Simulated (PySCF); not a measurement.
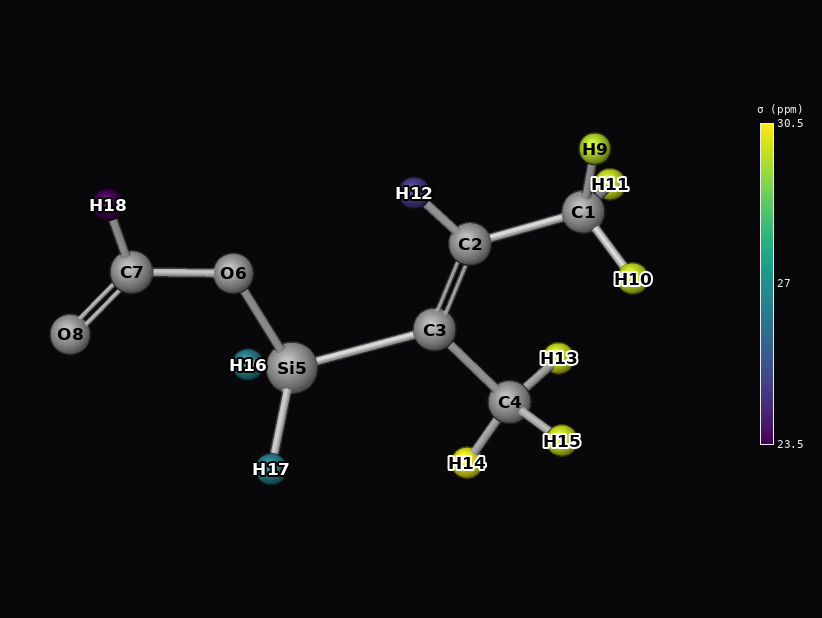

Atoms are coloured by their isotropic NMR shieldings (H only, the others grey). The computed structure is the end point of a GFN2-xTB optimisation. No frequency run is at hand to confirm it as a minimum. Method: GIAO PBE0/pcSseg-1 NMR shielding, non-relativistic, gas phase (PySCF 2.14.0).

### Which H atom is the most shielded (lowest chemical shift)?

H14 (30.21 ppm).

### Which H atom is the least shielded (highest chemical shift)?

H18 (23.58 ppm).

### How wide is the range of H shifts?

6.63 ppm.

List the isotropic NMR shieldings of the H atoms.

```json
{"atom": "H9", "σ (ppm)": "29.71"}
{"atom": "H10", "σ (ppm)": "29.85"}
{"atom": "H11", "σ (ppm)": "29.88"}
{"atom": "H12", "σ (ppm)": "24.78"}
{"atom": "H13", "σ (ppm)": "29.95"}
{"atom": "H14", "σ (ppm)": "30.21"}
{"atom": "H15", "σ (ppm)": "29.92"}
{"atom": "H16", "σ (ppm)": "26.49"}
{"atom": "H17", "σ (ppm)": "26.52"}
{"atom": "H18", "σ (ppm)": "23.58"}
```

The geometry is semi-empirical. Around Si such bond lengths and angles can be off by a tenth of an ångström or more and by several degrees, and values that hang on the shape move with them.

Run time: the PBE0/pcSseg-1 NMR shielding run behind this (18 atoms in its input) took 39 s of wall time on one thread of Arm Neoverse V2, with a peak memory of 0.9 GiB. The host was shared, so the time is rough.
